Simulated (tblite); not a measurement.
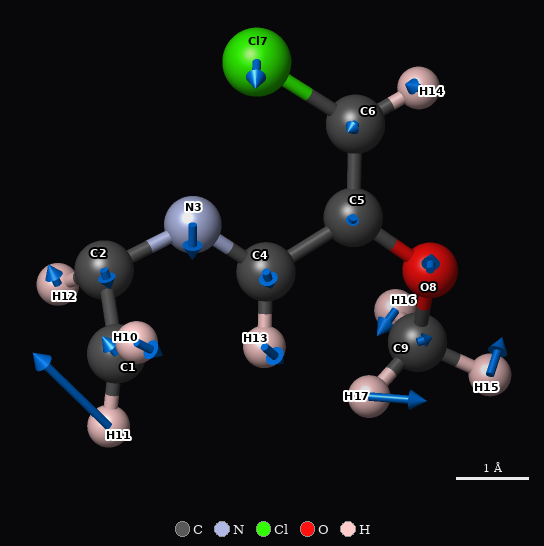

A relaxation of C6H8ClNO (charge +1, multiplicity 2). The starting structure is drawn; blue arrows show the displacements, at their true length. The two geometries are superimposed by the best rigid fit.

The picture is a ball-and-stick view, seen at a tilt.

These are results of tblite, GFN2-xTB geometry optimisation, gas phase, not measurements. 

**What happened in the run?**

Over 101 geometry steps the energy falls by 261.6 kJ/mol. The largest move after the best rigid fit is that of H11, 1.71 Å. By element the largest moves are H 1.71 Å, N 0.59 Å, Cl 0.56 Å, C 0.37 Å, O 0.34 Å. Among the contacts that change: N3–Cl7 2.455 → 2.649 Å, C1–C2 1.489 → 1.353 Å, C2–N3 1.445 → 1.323 Å, C6–Cl7 1.751 → 1.676 Å. Among the angles between lasting bonds that change: C2–N3–C4 122.9° → 143.0°, C1–C2–N3 113.4° → 124.5°, C1–C2–H12 113.4° → 121.0°. Among other motions, groups turn about C5–O8 by about 30°. Cost: 0.9 s on 1 thread of Arm Neoverse V1 (shared host).
